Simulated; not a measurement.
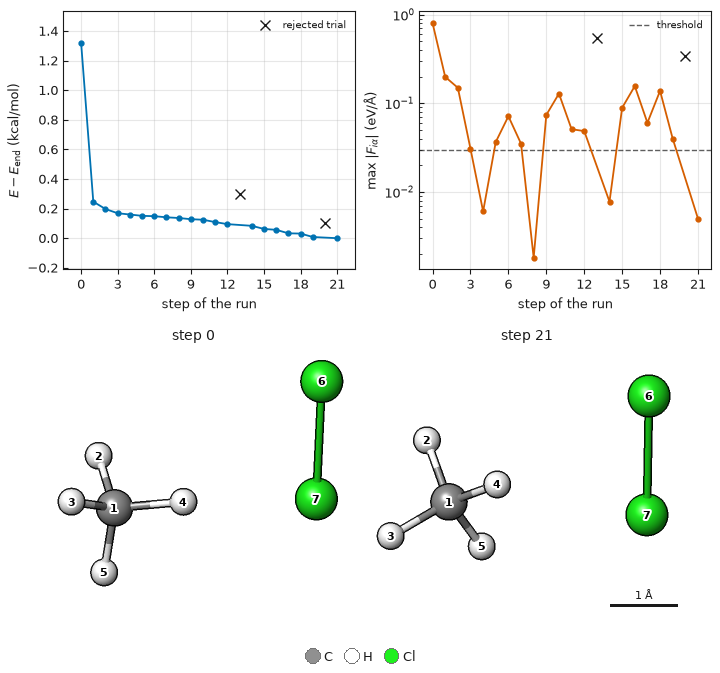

First and last geometry of a relaxation of CH₄Cl₂ (coarse preliminary run), with the history of the run. The picture is a ball-and-stick view, seen at a tilt.

Theory: RKS PBE-D4/def2-SVP. (force threshold 0.03 eV/Å; at most 250 steps)

### Did the run converge, and what did it change?

It converged. The energy falls by 1.32 kcal/mol in 19 accepted moves (21 points after the start). The largest force component goes from 0.8 to 0.005 eV/Å. The line search rejected the trial steps at points 13, 20 of the run, counted from 0. The forces were under the threshold at step 4 (counted from 0), but the run went on from there. The largest move after the best rigid fit is that of H5, 0.80 Å. Largest moves by element: H 0.80 Å, Cl 0.31 Å, C 0.12 Å. Some distances before and after: Cl6–Cl7 2.017 → 2.055 Å, C1–H2 1.083 → 1.106 Å.

Limits of the set-up: the start holds two separate molecules, 3.2 Å apart at their closest, whose relative position is a soft coordinate.

Time and hardware: the run behind this (7 atoms in its input) took 18 s on 2 threads of Arm Neoverse V1. Command: `dft run in.yaml --threads 2 --pin off --events-out ev --progress --plain --max-ram 5222MiB`. The host was shared, so the time is rough. The program was a development build.
